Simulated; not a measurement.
## Geometry relaxation, with input and output: BH5O3

The run: geometry relaxation of BH5O3. Method and program: RKS revPBE-D4/def2-SVP.

The input holds or restrains some coordinates. It belongs to a series of runs on one base structure; here: pulled along the bonds that form and break, towards end B.

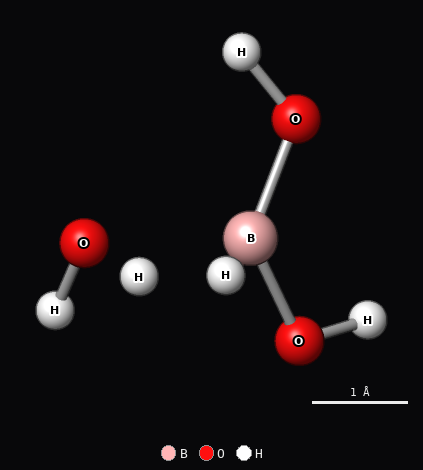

Figure 1. The structure as given in the input (ball-and-stick view, seen at a tilt). Bond lengths as drawn: B–O 1.35 to 1.36 Å and H–O 0.95 to 0.96 Å.

### Input file
```yaml
crystal:
  periodic: [false, false, false]
  atoms:
    - { symbol: B, position_ang: [-0.3067, -0.1494, 0.0581] }
    - { symbol: O, position_ang: [1.2846, 0.4888, -0.2913] }
    - { symbol: O, position_ang: [-0.4757, -1.4055, -0.4203] }
    - { symbol: O, position_ang: [-1.2502, 0.822, -0.0707] }
    - { symbol: H, position_ang: [0.9845, 0.3358, 0.9461] }
    - { symbol: H, position_ang: [0.2571, -0.0761, 1.466] }
    - { symbol: H, position_ang: [1.216, 1.3801, -0.641] }
    - { symbol: H, position_ang: [0.3206, -1.9261, -0.5021] }
    - { symbol: H, position_ang: [-2.0301, 0.5304, -0.5447] }
basis:
  gaussian: { orbitals: def2-SVP }
hamiltonian:
  xc: revpbe
  dispersion: d4
relax:
  f_tol: 0.15
  max_steps: 25
  restrain:
    - { distance: [0, 5], at: 1.15, k: 30.0 }
    - { distance: [4, 1], at: 0.97, k: 30.0 }
    - { distance: [0, 1], at: 2.8, k: 30.0 }
    - { distance: [4, 5], at: 1.92, k: 30.0 }
```

Run as:
```bash
dft run input.yaml --threads 2 --pin off --max-ram 3072MiB --backend cpu --events-out ev --progress --plain --runs-dir out
```

### Log
```
The last accepted step is kept in [file] (removed where the run ends without a failure and the disk answers)
Engine: dft, x86_64-unknown-linux-gnu
Functional definition: revPBE
  parameter kappa = 1.245
  parameter beta = 0.06672455060314922
  exchange = pbe_x(kappa = kappa, mu = beta*pi^2/3)
  correlation = pbe_c(beta = beta)
873 factors; their error is unknown
mean field evaluation 1: about -6882.2349 eV, gradient 7.8e1 eV
mean field evaluation 2: about -6852.1983 eV, gradient 1.5e2 eV
mean field evaluation 4: about -6892.4985 eV, gradient 1.1e1 eV
mean field evaluation 8: about -6892.7131 eV, gradient 1.5e-1 eV
mean field evaluation 16: about -6892.6875 eV, gradient 6.0e-5 eV
mean field -6892.68752676 eV, -253.3015945769 hartree, gradient 6.0e-5 eV, S^2 0.000000; 0 other end points of the search recorded, 0 dependent functions left out
the calculation of the forces begins
reference -6892.68756366 eV, -253.3015959332 hartree; 17, 17 occupied and 64, 64 virtual orbitals, 873 factors
relax step   1: F+E_penalty+E_count = -6893.15200648 eV  Δ(F+E_penalty+E_count) = +0.000e0 eV  max|allowed force component| = 2.094e0 eV/Å  E_restraint = 33.17487692 eV  max|allowed force component, restraints' pulls added| = 2.600e1 eV/Å  Δτ_max = 0.0000 Å  (27 SCF iters, accepted)
  distance B 0 - H 5 = 1.5184 Å
  distance H 4 - O 1 = 1.2824 Å
  distance B 0 - O 1 = 1.7497 Å
  distance H 4 - H 5 = 0.9844 Å
these checks for a lower state are left out or cut short: starts, cluster_reference, orbital_swaps, neighbouring_geometries, increment
873 factors; their error is unknown
mean field -6892.85240906 eV, -253.3076538896 hartree, gradient 1.0e-5 eV, S^2 0.000000; 0 other end points of the search recorded, 0 dependent functions left out
[... from here on the field's lines of each further geometry are left out, up to the last ...]
relax step   2: F+E_penalty+E_count = -6893.28044346 eV  Δ(F+E_penalty+E_count) = -1.284e-1 eV  max|allowed force component| = 2.715e0 eV/Å  E_restraint = 15.25833472 eV  max|allowed force component, restraints' pulls added| = 1.866e1 eV/Å  Δτ_max = 0.1950 Å  (35 SCF iters, accepted)
relax step   3: F+E_penalty+E_count = -6893.86069535 eV  Δ(F+E_penalty+E_count) = -5.803e-1 eV  max|allowed force component| = 1.863e0 eV/Å  E_restraint = 4.60180193 eV  max|allowed force component, restraints' pulls added| = 1.117e1 eV/Å  Δτ_max = 0.1950 Å  (33 SCF iters, accepted)
relax step   4: F+E_penalty+E_count = -6893.94155561 eV  Δ(F+E_penalty+E_count) = -8.086e-2 eV  max|allowed force component| = 1.988e0 eV/Å  E_restraint = 0.12795885 eV  max|allowed force component, restraints' pulls added| = 2.606e0 eV/Å  Δτ_max = 0.1985 Å  (32 SCF iters, accepted)
relax step   5: F+E_penalty+E_count = -6894.15033944 eV  Δ(F+E_penalty+E_count) = -2.088e-1 eV  max|allowed force component| = 1.540e0 eV/Å  E_restraint = 0.03740050 eV  max|allowed force component, restraints' pulls added| = 1.540e0 eV/Å  Δτ_max = 0.1950 Å  (31 SCF iters, accepted)
relax step   6: F+E_penalty+E_count = -6894.26979117 eV  Δ(F+E_penalty+E_count) = -1.195e-1 eV  max|allowed force component| = 9.856e-1 eV/Å  E_restraint = 0.03459840 eV  max|allowed force component, restraints' pulls added| = 1.032e0 eV/Å  Δτ_max = 0.2000 Å  (29 SCF iters, accepted)
relax step   7: F+E_penalty+E_count = -6894.30386480 eV  Δ(F+E_penalty+E_count) = -3.407e-2 eV  max|allowed force component| = 1.171e0 eV/Å  E_restraint = 0.01509237 eV  max|allowed force component, restraints' pulls added| = 5.128e-1 eV/Å  Δτ_max = 0.1997 Å  (33 SCF iters, accepted)
relax step   8: F+E_penalty+E_count = -6894.31865422 eV  Δ(F+E_penalty+E_count) = -1.479e-2 eV  max|allowed force component| = 7.231e-1 eV/Å  E_restraint = 0.01854803 eV  max|allowed force component, restraints' pulls added| = 3.750e-1 eV/Å  Δτ_max = 0.2000 Å  (32 SCF iters, accepted)
relax step   9: F+E_penalty+E_count = -6894.32465023 eV  Δ(F+E_penalty+E_count) = -5.996e-3 eV  max|allowed force component| = 9.913e-1 eV/Å  E_restraint = 0.01547650 eV  max|allowed force component, restraints' pulls added| = 3.176e-1 eV/Å  Δτ_max = 0.1105 Å  (27 SCF iters, accepted)
relax step  10: F+E_penalty+E_count = -6894.33921288 eV  Δ(F+E_penalty+E_count) = -1.456e-2 eV  max|allowed force component| = 8.656e-1 eV/Å  E_restraint = 0.01946945 eV  max|allowed force component, restraints' pulls added| = 5.790e-1 eV/Å  Δτ_max = 0.1234 Å  (28 SCF iters, accepted)
the calculation of the forces begins
reference -6894.00487429 eV, -253.3500062057 hartree; 17, 17 occupied and 64, 64 virtual orbitals, 873 factors
relax step  11: F+E_penalty+E_count = -6894.34650986 eV  Δ(F+E_penalty+E_count) = -7.297e-3 eV  max|allowed force component| = 8.112e-1 eV/Å  E_restraint = 0.01674073 eV  max|allowed force component, restraints' pulls added| = 5.946e-2 eV/Å  Δτ_max = 0.0911 Å  (27 SCF iters, accepted)
  distance B 0 - H 5 = 1.1829 Å
  distance H 4 - O 1 = 0.9747 Å
  distance B 0 - O 1 = 2.7985 Å
  distance H 4 - H 5 = 1.9234 Å
873 factors; their error is unknown
mean field evaluation 96: about -6883.3030 eV, gradient 7.9e1 eV
```

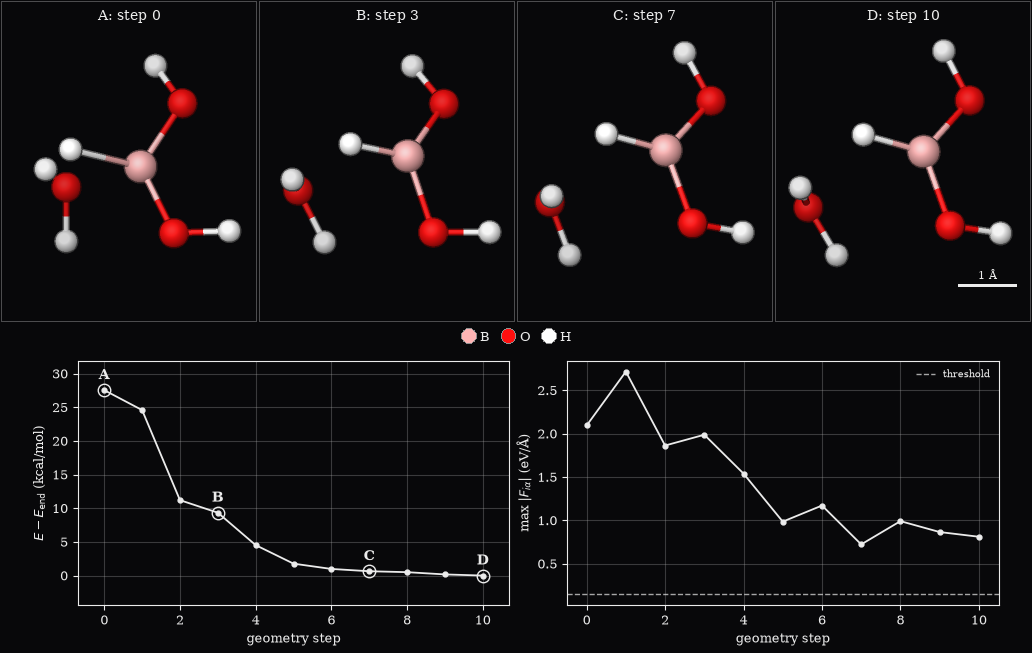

Figure 2. Frames of the restrained relaxation (ball-and-stick view, seen at a tilt) above the curves, on which the letters mark them (the first geometry is step 0 here and step 1 in the log).

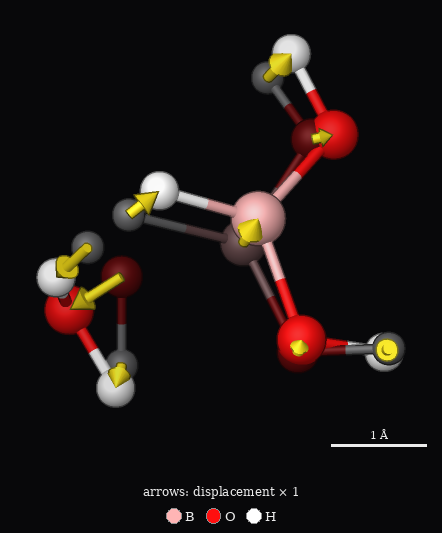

Figure 3. Start (faint) and end (solid) with the displacements as yellow arrows, at true length (ball-and-stick view, seen at a tilt). The two geometries are laid on each other by the best rigid fit. The largest moves after the best rigid fit, 0.69 Å, are those of O2 and H5. Largest moves by element: O 0.69 Å, H 0.69 Å, B 0.46 Å. Distances before and after: B1–H6 1.518 → 1.183 Å, O2–H5 1.282 → 0.975 Å, B1–O3 1.355 → 1.375 Å, O3–H8 0.955 → 0.973 Å. New bonds form: B1–H6 (1.52 → 1.18 Å), O2–H5 (1.28 → 0.97 Å). Among the angles that change: O3–B1–H6 114.7° → 123.6°, O4–B1–H6 108.1° → 116.8°, B1–O3–H8 115.6° → 112.0°. Over 10 geometry steps the energy falls by 27.5 kcal/mol. Largest force component: 2.1 eV/Å at the start, 0.81 eV/Å at the end. (Atoms are counted from 1 in the order of the input.)

```
mean field -6894.00483718 eV, -253.3500048419 hartree, gradient 1.0e-5 eV, S^2 0.000000; 1 other end points of the search recorded, 0 dependent functions left out
the calculation of the forces begins
reference -6894.00487429 eV, -253.3500062057 hartree; 17, 17 occupied and 64, 64 virtual orbitals, 873 factors
Total energy: -6894.34654697 eV, -253.3625624453 hartree
Atom 0 at    -0.580563    -0.408097     0.326287 Å, force    -0.507411    -0.026507    -0.789764 eV/Å
Atom 1 at     1.804020     0.924046    -0.282834 Å, force    -0.039549     0.031358    -0.112608 eV/Å
Atom 2 at    -0.694030    -1.506833    -0.493234 Å, force     0.045381     0.057731     0.027755 eV/Å
Atom 3 at    -1.315571     0.719971     0.049002 Å, force     0.059456    -0.030279     0.000258 eV/Å
Atom 4 at     1.492897     0.686896     0.609931 Å, force     0.067450     0.008995     0.098627 eV/Å
Atom 5 at     0.066804    -0.393311     1.316173 Å, force     0.414771    -0.066302     0.811199 eV/Å
Atom 6 at     1.145101     1.603674    -0.523020 Å, force     0.003732     0.009526    -0.027418 eV/Å
Atom 7 at    -0.092962    -2.223849    -0.227706 Å, force    -0.025126     0.008922     0.006334 eV/Å
Atom 8 at    -1.825596     0.597504    -0.774499 Å, force    -0.018703     0.006557    -0.014382 eV/Å
Dipole moment:    -0.208632    -0.147770     0.024082 e Å
```

### Trajectory as extended XYZ (Å, eV, eV/Å), 11 frames, from step=1 to step=11
```
9
Properties=species:S:1:pos:R:3:forces:R:3 step=1 energy=-6893.15201
B    -0.3067   -0.1494    0.0581    2.0944   0.9339  -0.0105
O     1.2846    0.4888   -0.2913   -0.4623  -1.4096   0.0719
O    -0.4757   -1.4055   -0.4203   -0.9825  -0.4924  -0.1675
O    -1.2502    0.8220   -0.0707   -0.0252   0.8804   0.4101
H     0.9845    0.3358    0.9461   -0.0456   0.2158  -0.3205
H     0.2571   -0.0761    1.4660   -0.5461  -0.3763   0.5448
H     1.2160    1.3801   -0.6410   -0.2212   0.9138  -0.1996
H     0.3206   -1.9261   -0.5021    0.7452  -0.3414  -0.0057
H    -2.0301    0.5304   -0.5447   -0.5567  -0.3241  -0.3229
9
Properties=species:S:1:pos:R:3:forces:R:3 step=2 energy=-6893.28044
B    -0.4046   -0.2024    0.1706    1.2891  -0.0620   1.6582
O     1.4411    0.5356   -0.2902   -0.3055  -1.6481   2.3935
O    -0.4919   -1.4195   -0.4240   -0.6717  -0.4729  -0.6866
O    -1.2614    0.8263   -0.0664   -0.1864   0.6750   0.3397
H     1.1132    0.4096    0.8195    0.5706   0.8152  -2.7155
H     0.0967   -0.1549    1.4880   -0.1758  -0.0081  -0.8307
H     1.2191    1.3990   -0.6490   -0.3294   0.9284   0.2233
H     0.3250   -1.9246   -0.4997    0.2941  -0.0768   0.2158
H    -2.0370    0.5310   -0.5487   -0.4849  -0.1507  -0.5978
9
Properties=species:S:1:pos:R:3:forces:R:3 step=3 energy=-6893.86070
B    -0.5336   -0.2717    0.2993    1.2175  -0.2829   0.8965
O     1.5869    0.5779   -0.2725   -0.1886  -0.3189   1.2919
O    -0.5017   -1.4272   -0.4394   -0.7826   0.0993  -0.4538
O    -1.2678    0.8294   -0.0637   -0.3941  -0.0546   0.5633
H     1.2351    0.4784    0.6958    0.6701   0.7382  -1.8632
H    -0.0183   -0.2056    1.4745   -0.2474  -0.0897  -0.6577
H     1.2136    1.4074   -0.6416   -0.0715  -0.1897   0.5282
H     0.3270   -1.9220   -0.4934    0.1146   0.0356   0.4193
H    -2.0411    0.5335   -0.5590   -0.3180   0.0627  -0.7246
9
Properties=species:S:1:pos:R:3:forces:R:3 step=4 energy=-6893.94156
B    -0.6580   -0.3468    0.4079    0.6002   0.2297  -1.9875
O     1.7696    0.6555   -0.2696   -0.1675   1.0514  -1.5286
O    -0.5254   -1.4138   -0.4583   -0.6028   0.1574  -0.0853
O    -1.3071    0.8067   -0.0165   -0.8761  -0.7682   0.5891
H     1.3814    0.5380    0.5944   -0.3385  -0.0426   1.1286
H    -0.1237   -0.2570    1.4371    0.6285  -0.1022   1.4103
H     1.1947    1.3954   -0.6303    0.6928  -0.9101   0.4119
H     0.3087   -1.9154   -0.4586   -0.1910   0.1025   0.4899
H    -2.0401    0.5374   -0.6060    0.2544   0.2822  -0.4284
9
Properties=species:S:1:pos:R:3:forces:R:3 step=5 energy=-6894.15034
B    -0.6029   -0.3157    0.3667   -1.1854   0.8107  -0.1390
O     1.9038    0.7609   -0.2375   -1.1913   0.8286  -0.8074
O    -0.5858   -1.3876   -0.4740    0.2205  -0.2121  -0.5399
O    -1.4620    0.7671    0.0951   -0.2245  -1.5397  -1.0660
H     1.4309    0.5469    0.5866    0.1149   0.0020   0.3796
H    -0.0824   -0.2823    1.4461    0.5309   0.0782   0.3476
H     1.2112    1.3713   -0.6481    1.0839  -0.7174   0.4619
H     0.2090   -1.9538   -0.4271   -0.2665   0.1280   0.2602
H    -2.0216    0.4931   -0.7078    0.9176   0.6215   1.1032
9
Properties=species:S:1:pos:R:3:forces:R:3 step=6 energy=-6894.26979
B    -0.6314   -0.3511    0.3575   -0.4884   0.5095  -0.2760
O     1.8736    0.7423   -0.2298   -0.9856   0.7020  -0.2042
O    -0.6354   -1.4201   -0.4927    0.0535  -0.1662  -0.3976
O    -1.4723    0.7296    0.1108   -0.1935  -0.8754  -0.8519
H     1.4921    0.7145    0.6769    0.2431  -0.0142  -0.2285
H     0.0002   -0.3017    1.3692    0.2800  -0.0170   0.5650
H     1.2210    1.3724   -0.6532    0.7587  -0.5964   0.3537
H     0.1372   -2.0096   -0.4131   -0.1749   0.1131   0.2049
H    -1.9847    0.5236   -0.7255    0.5069   0.3446   0.8347
9
Properties=species:S:1:pos:R:3:forces:R:3 step=7 energy=-6894.30386
B    -0.6370   -0.3856    0.3571   -0.4273  -0.0413  -1.1713
O     1.8270    0.7795   -0.2736   -0.0763   0.1625  -0.1490
O    -0.5845   -1.4042   -0.5679    0.3170  -0.3980   0.5128
O    -1.4837    0.6647    0.1345   -0.0356   0.3366   0.0183
H     1.4480    0.6795    0.6210    0.0274   0.1064  -0.0319
H     0.0066   -0.3694    1.3467    0.3241  -0.0863   0.9422
H     1.2944    1.5169   -0.6401    0.0999  -0.1679   0.1554
H     0.0552   -2.0753   -0.2433   -0.2387   0.1841  -0.3619
H    -1.9259    0.5939   -0.7342    0.0096  -0.0963   0.0853
9
Properties=species:S:1:pos:R:3:forces:R:3 step=8 energy=-6894.31865
B    -0.5960   -0.4308    0.3498   -0.6212   0.1875  -0.5221
O     1.8249    0.8381   -0.2449   -0.1630   0.1547  -0.0152
O    -0.6755   -1.4986   -0.5049    0.0519  -0.0118  -0.1228
O    -1.3645    0.6855    0.1227   -0.0381  -0.0281  -0.1487
H     1.2896    0.7906    0.5704    0.1434  -0.1055   0.1747
H     0.0080   -0.4042    1.3679    0.5512  -0.1785   0.7231
H     1.4158    1.6262   -0.6526    0.0631  -0.0164  -0.1575
H    -0.0277   -2.1938   -0.3031    0.0024  -0.0208   0.0700
H    -1.8744    0.5870   -0.7052    0.0103   0.0189  -0.0016
9
Properties=species:S:1:pos:R:3:forces:R:3 step=9 energy=-6894.32465
B    -0.5977   -0.4013    0.3600   -0.4215  -0.2720  -0.9913
O     1.8187    0.8766   -0.2441    0.0259   0.0094  -0.1242
O    -0.6652   -1.4691   -0.5055   -0.0980  -0.0270  -0.0836
O    -1.3688    0.7065    0.0954    0.2056  -0.0582   0.1606
H     1.3657    0.7657    0.6122    0.0419   0.0587   0.0783
H     0.0628   -0.4489    1.3385    0.3329   0.1383   0.8997
H     1.3075    1.6073   -0.6412   -0.0252  -0.0082   0.0267
H    -0.0790   -2.2088   -0.2690   -0.0043   0.1347   0.0589
H    -1.8439    0.5720   -0.7463   -0.0573   0.0243  -0.0251
9
Properties=species:S:1:pos:R:3:forces:R:3 step=10 energy=-6894.33921
B    -0.6016   -0.3992    0.3420   -0.3626  -0.0828  -0.8573
O     1.8130    0.8686   -0.2752   -0.3416   0.2293   0.0674
O    -0.6605   -1.4735   -0.5128    0.0436  -0.0984   0.0437
O    -1.3655    0.7079    0.0772    0.0316   0.1097   0.0926
H     1.4688    0.7004    0.6305    0.1326   0.1531  -0.3122
H     0.0417   -0.3916    1.3334    0.3832  -0.0478   0.8656
H     1.2055    1.5795   -0.5867    0.2382  -0.3209   0.2082
H    -0.0433   -2.1808   -0.2531   -0.0647   0.0670  -0.0249
H    -1.8580    0.5887   -0.7552   -0.0602  -0.0092  -0.0831
9
Properties=species:S:1:pos:R:3:forces:R:3 step=11 energy=-6894.34651
B    -0.5806   -0.4081    0.3263   -0.5074  -0.0265  -0.7898
O     1.8040    0.9240   -0.2828   -0.0395   0.0314  -0.1126
O    -0.6940   -1.5068   -0.4932    0.0454   0.0577   0.0278
O    -1.3156    0.7200    0.0490    0.0595  -0.0303   0.0003
H     1.4929    0.6869    0.6099    0.0674   0.0090   0.0986
H     0.0668   -0.3933    1.3162    0.4148  -0.0663   0.8112
H     1.1451    1.6037   -0.5230    0.0037   0.0095  -0.0274
H    -0.0930   -2.2238   -0.2277   -0.0251   0.0089   0.0063
H    -1.8256    0.5975   -0.7745   -0.0187   0.0066  -0.0144
```

### Summary

```json
{"quantity": "outcome", "value": "converged under the restraints of the input"}
{"quantity": "total energy", "value": "−6894.3465 eV"}
{"quantity": "mean-field energy", "value": "−6894.0049 eV"}
{"quantity": "largest force (length of the vector) at the end, held atoms and coordinates included", "value": "0.939 eV/Å"}
{"quantity": "hardware", "value": "2 threads of AMD EPYC (Zen 3), 16 GiB of memory available, shared host"}
{"quantity": "wall time", "value": "15 s (CPU time 28 s)"}
{"quantity": "peak memory", "value": "0.15 GiB"}
```
